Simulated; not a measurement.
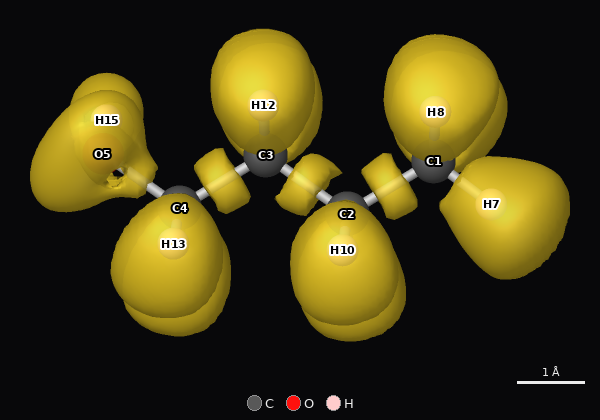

The picture shows: C$_{4}$H$_{10}$O (SMILES CCCCO). Isosurface of the electron localisation function at 0.75 (yellow), seen at a tilt. Core shells and regions of very low density are left out.

Geometry: PBE0-D4/def2-TZVP.

Level of theory: RKS PBE0-D4/def2-TZVPP.

| atom | x (Å) | y (Å) | z (Å) |
| --- | --- | --- | --- |
| C | -2.1392 | 0.1896 | 0.1177 |
| C | -0.8052 | -0.0435 | -0.5699 |
| C | 0.3796 | 0.1087 | 0.3701 |
| C | 1.7093 | -0.1361 | -0.3142 |
| O | 2.8191 | 0.0591 | 0.5369 |
| H | -2.2904 | -0.5211 | 0.9351 |
| H | -2.9742 | 0.0784 | -0.5777 |
| H | -2.1920 | 1.1955 | 0.5431 |
| H | -0.7910 | -1.0456 | -1.0140 |
| H | -0.6947 | 0.6585 | -1.4043 |
| H | 0.2710 | -0.5935 | 1.2080 |
| H | 0.3882 | 1.1137 | 0.8061 |
| H | 1.8414 | 0.5711 | -1.1378 |
| H | 1.7230 | -1.1453 | -0.7524 |
| H | 2.7336 | -0.5401 | 1.2827 |

### Describe the localisation domains.

At this value the surface marks out three regions between bonded C–C atoms (shared pairs), nine regions around hydrogen nuclei and one joined region spread over several atoms (H, O), in which their bonds and any lone pairs are merged. Along the contacts the grid gives the following. C–O (1.41 Å): the ELF peaks at about 0.85 between the atoms (a shared but strongly polarised pair). C–C (1.52 Å): the ELF peaks at about 0.95 between the atoms; a shared electron pair.

Time and hardware: the PBE0-D4/def2-TZVPP single point behind this (15 atoms in its input) needed 3.4 s on 4 threads of Arm Neoverse V1. The command was `dft run in.yaml --threads 4 --pin off --events-out ev --progress --plain --max-ram 10444MiB`. The host was shared, so the time is rough. The program was a development build.
